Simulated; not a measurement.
```sh
dft run in.yaml --threads 2 --pin off --events-out ev --progress --plain --max-ram 4352MiB
```

```yaml
crystal:
  periodic: [false, false, false]
  atoms:
    - {symbol: O, position_ang: [1.368692, 0.857357, -0.781172]}
    - {symbol: C, position_ang: [0.576731, 0.976679, 0.127435]}
    - {symbol: B, position_ang: [0.041716, -0.187398, 1.052156]}
    - {symbol: Si, position_ang: [-0.824373, -1.620542, 0.188903]}
    - {symbol: H, position_ang: [0.009057, -0.123264, 2.242974]}
    - {symbol: H, position_ang: [0.152341, 1.990518, 0.336142]}
    - {symbol: H, position_ang: [0.735378, -1.340021, 0.705452]}
    - {symbol: H, position_ang: [-0.698176, -1.855389, -1.268632]}
    - {symbol: H, position_ang: [-1.211889, -2.865098, 0.897246]}
basis:
  gaussian: {orbitals: def2-TZVPP}
hamiltonian: {xc: {name: B3LYP}, dispersion: d4}
```

Work out the structure from the coordinates.

It has 9 atoms: 1 carbon, 5 hydrogen, 1 boron, 1 oxygen and 1 silicon (CH5BOSi). The point group is C1. Coordination, clear cases only: 1 C trigonal planar.

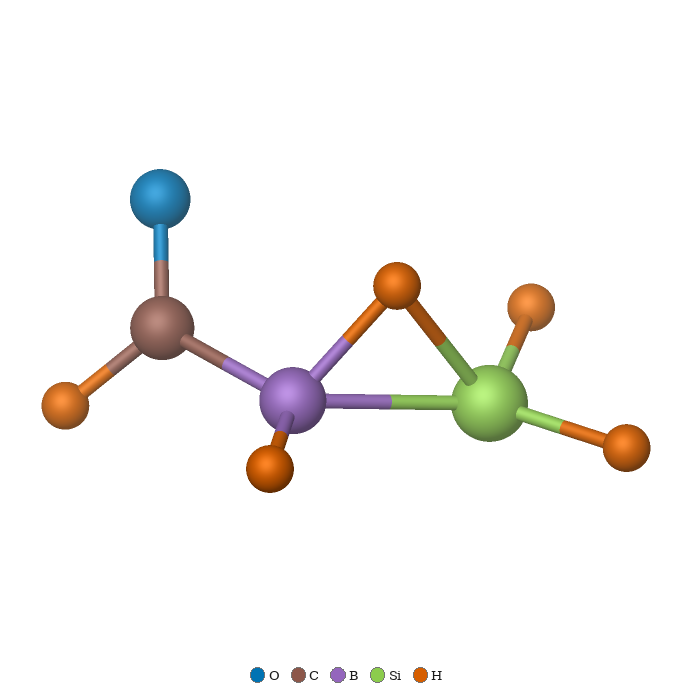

A run of the B3LYP-D4/def2-TZVPP calculation behind this (9 atoms in its input) took 2.9 s of wall time on 2 threads of Arm Neoverse V2. The host was shared, so the time is rough. The program was a development build.
